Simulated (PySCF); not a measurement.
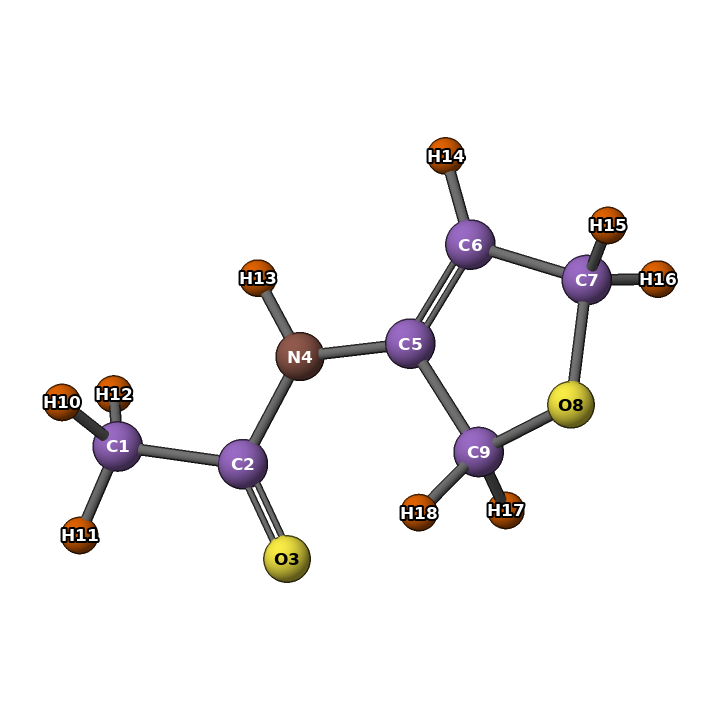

The questions are on isotropic NMR shieldings of the C atoms. Geometry: a frame of a GFN2-xTB molecular-dynamics simulation, not a minimum. Properties computed with GIAO PBE0/pcSseg-1 NMR shielding, non-relativistic, gas phase (PySCF 2.14.0).

List the isotropic NMR shieldings of the C atoms.

```
atom  σ (ppm)
  C1    157.9
  C2     23.4
  C5     39.0
  C6     89.5
  C7    107.1
  C9    106.1
```

The PBE0/pcSseg-1 NMR shielding run behind this (18 atoms in its input) needed 28 s of wall time on one thread of Intel Xeon Platinum 8488C, with a peak memory of 0.91 GiB. The host was shared with other jobs, which can slow a run.
